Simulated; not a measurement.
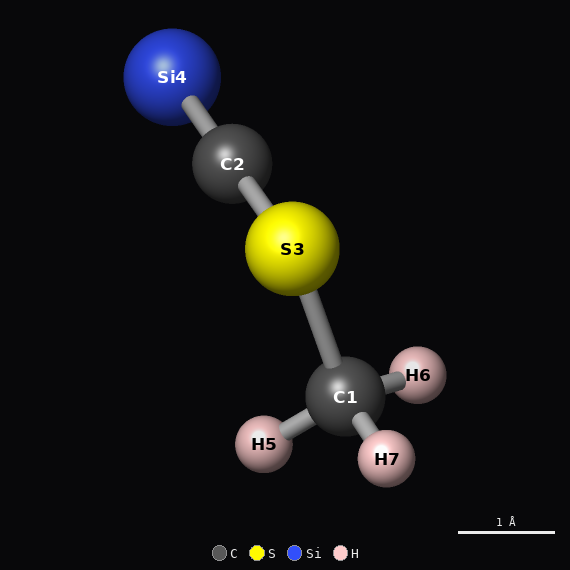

The view is orthographic, and the bar gives the scale. State: charge −1, singlet. The geometry was computed by an optimisation with PBE0-D4/def2-TZVPD. No frequency run is at hand to confirm it as a minimum.

Write Cartesian coordinates in Å in the frame of the picture: x to the right, y up, z towards the viewer, origin at the mean of the atomic positions.

```xyz
7
C2H3SSi
C    0.46  -0.91   0.27
C   -0.72   1.52  -0.22
S   -0.09   0.63   1.06
Si  -1.35   2.42  -1.46
H   -0.39  -1.41  -0.20
H    1.21  -0.69  -0.49
H    0.89  -1.56   1.04
```

Run time: the PBE0-D4/def2-TZVPD run behind this (7 atoms in its input) needed 44 s of wall time on 2 threads of Arm Neoverse V2. The host was shared, so the time is rough. The program was a development build.
